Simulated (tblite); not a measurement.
C6H13AlO: frequency calculation

The run: frequency calculation of C6H13AlO. Method and program: GFN2-xTB harmonic vibrations, gas phase (tblite 0.8.0).

It belongs to a series of runs on one base structure; here: H on Al replaced by OC2H5.

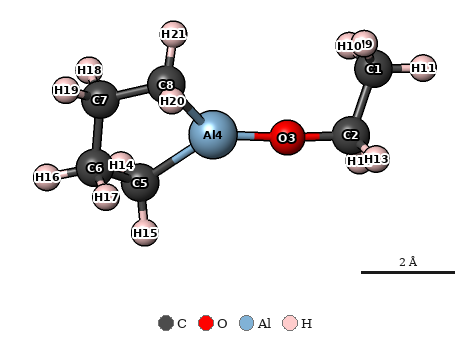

*The input geometry (ball-and-stick view, seen at a tilt; atoms are numbered from 1 in the order of the input). Sticks mark near contacts.*

### Key numbers

| quantity | value |
| --- | --- |
| outcome | converged |
| total energy | −670.6119 eV |
| zero-point energy | 111.0170 kcal/mol |
| hardware | 1 CPU thread, shared host |
| wall time | 1.5 s |
| peak memory | 0.18 GiB |

### Input
```
{"job": {"kind": "ir", "xc": "GFN2-xTB", "basis": "xTB"}, "charge": 0, "multiplicity": 1}
C      3.595016     0.795720    -0.121926
C      2.919022    -0.169465     0.843401
O      1.544013    -0.237879     0.609363
Al    -0.064216    -0.219416     0.271393
C     -1.405225    -1.703197     0.086679
C     -2.668565    -0.843407     0.235083
C     -2.532399     0.484545    -0.529957
C     -1.341792     1.304286    -0.014538
H      3.153308     1.784344    -0.021385
H      3.452866     0.455998    -1.145388
H      4.659217     0.853853     0.091876
H      3.348191    -1.172142     0.729758
H      3.082652     0.161720     1.876173
H     -1.414282    -2.197324    -0.890792
H     -1.401002    -2.505451     0.829124
H     -3.557149    -1.373596    -0.121985
H     -2.823750    -0.611030     1.292689
H     -2.380192     0.252495    -1.587554
H     -3.469196     1.044361    -0.444945
H     -1.630757     1.830526     0.901813
H     -1.074681     2.082003    -0.734650
```

The first line tells a small driver script what to run in tblite; the rest is the geometry in Å.

Command:
```bash
OMP_NUM_THREADS=1 python <driver script> task.json out
```

### Output
```
mode    cm-1     km/mol
  1      -4.4      0.05
  2      55.9      0.08
  3      78.9      0.02
  4     129.6      2.55
  5     161.8      7.22
  6     205.1      4.91
  7     232.7      5.55
  8     256.3      8.62
  9     281.6      9.30
 10     418.8      3.61
 11     433.8     19.84
 12     485.9      1.74
 13     562.4     14.98
 14     586.6     63.99
 15     666.2    104.46
 16     728.2     67.31
 17     832.1      3.26
 18     863.9      6.24
 19     883.9      3.94
 20     900.2      1.71
 21     994.2     14.91
 22    1006.2      1.86
 23    1019.0      3.23
 24    1052.5     20.48
 25    1091.1      6.78
 26    1106.7      0.16
 27    1140.5      8.45
 28    1149.3      4.66
 29    1188.8      2.33
 30    1222.0    396.90
 31    1248.6      2.21
 32    1255.7      7.78
 33    1257.5      0.08
 34    1335.8      0.98
 35    1336.8      1.25
 36    1337.3      1.63
 37    1397.8      5.03
 38    1458.8      0.73
 39    1462.4      1.89
 40    1476.5      3.57
 41    1481.8      0.24
 42    1490.0      0.02
 43    1494.3      1.57
 44    1496.4      0.41
 45    2897.3     49.38
 46    2907.9     10.66
 47    2910.6     19.81
 48    2918.2     65.09
 49    2927.0     60.38
 50    2927.8     61.77
 51    2940.2     35.61
 52    2943.6     80.77
 53    2951.0     66.69
 54    2955.3     86.46
 55    3035.3     31.00
 56    3037.5     22.65
 57    3041.8     42.00
```

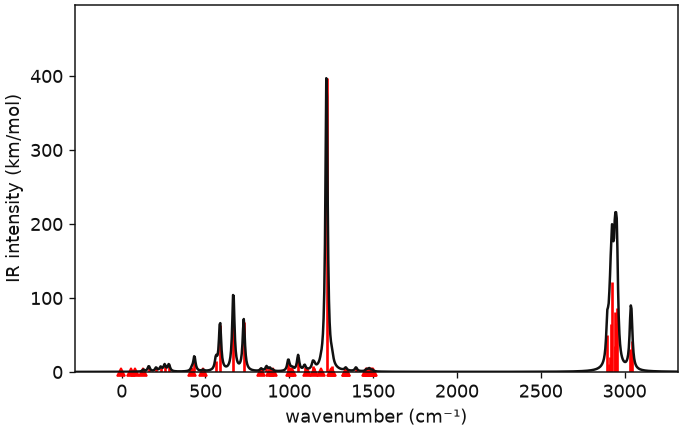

*Harmonic infrared spectrum, unscaled: sticks (degenerate modes added up, dark ones marked on the axis) with a Lorentzian envelope of 16 cm⁻¹ full width, scaled to the tallest stick.*

57 modes from 4i to 3042 cm⁻¹, none imaginary beyond the noise of the force constants (under 8i cm⁻¹). The strongest line is at 1222 cm⁻¹ (397 km/mol).

Hardware: one thread of Arm Neoverse N1. The machine was shared with other jobs.
